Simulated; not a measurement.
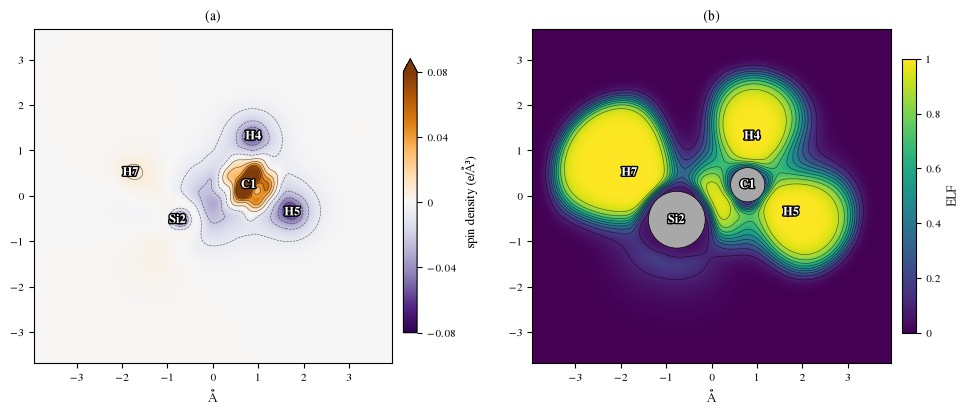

Figure 1: CH$_{5}$OSi (SMILES [CH2][SiH2]O) (doublet). (a) spin density; (b) electron localisation function on the plane of atoms Si2, C1 and H5. Grey discs cover the atomic cores in the ELF map.

Level of theory: SCF r2SCAN, Gaussian basis.

```json
{"atom": "C", "x (Å)": "-0.8326", "y (Å)": "0.4909", "z (Å)": "-0.7444"}
{"atom": "Si", "x (Å)": "0.6084", "y (Å)": "0.0305", "z (Å)": "0.1153"}
{"atom": "O", "x (Å)": "0.2048", "y (Å)": "-0.7388", "z (Å)": "1.5168"}
{"atom": "H", "x (Å)": "-0.9309", "y (Å)": "0.2859", "z (Å)": "-1.8010"}
{"atom": "H", "x (Å)": "-1.6173", "y (Å)": "1.1259", "z (Å)": "-0.2583"}
{"atom": "H", "x (Å)": "1.4501", "y (Å)": "1.2293", "z (Å)": "0.4125"}
{"atom": "H", "x (Å)": "1.3966", "y (Å)": "-0.9118", "z (Å)": "-0.7241"}
{"atom": "H", "x (Å)": "-0.1870", "y (Å)": "-1.5689", "z (Å)": "1.4273"}
```

Read the bonding off the picture.

- The section cuts through C, Si and H sites.
- C–Si (1.74 Å): the ELF peaks at about 0.95 between the atoms (a covalent bond).
- C–H (1.08 Å): the ELF climbs to about 1 towards the hydrogen, as it does in any bond to H; a covalent bond by its length.
- Si–H (1.49 Å): the ELF climbs to about 1 towards the hydrogen.
- The unpaired spin (1 electron) lies mostly on C1 (about 0.7) and Si2 (about 0.1), in electrons by Hirshfeld's partition.

Run time: the run behind this (8 atoms in its input) needed 11 s (wall time) on one thread of Arm Neoverse V1. The host was shared, so the time is rough. The program was a development build.
